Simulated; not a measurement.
# A vibronic line shape

A model of a colour centre with displaced harmonic modes; the modes are chosen for illustration and stand for no material. The left panel shows four vibrations and how strongly an electronic transition excites each, the right one the spectrum that follows, at 4 K and 150 K. The transition without any vibration lies at 2.212 eV (dashed).

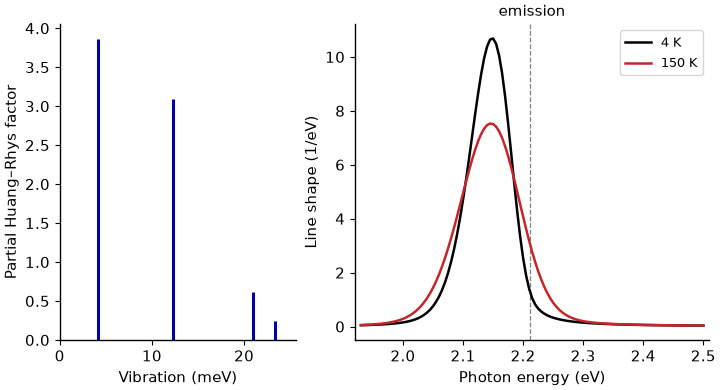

The Huang–Rhys factors add up to 7.81, the mean number of quanta that the transition leaves behind at low temperature. The mode at 12.3 meV carries the largest part of the relaxation energy, which is 0.07 eV in all. At absolute zero the zero-phonon line has a share exp(−7.81) = 0.00041 of the line shape, before the factor of the photon energy that emission and absorption add, so the spectrum is all sideband. From 4 K to 150 K the emission's width at half height goes from 80 to 110 meV.

Unless a measurement is named, the values are calculated.

The run (sum-sidebands (post-processing)) took 0.26 s on 1 thread of Arm Neoverse N1, shared host.
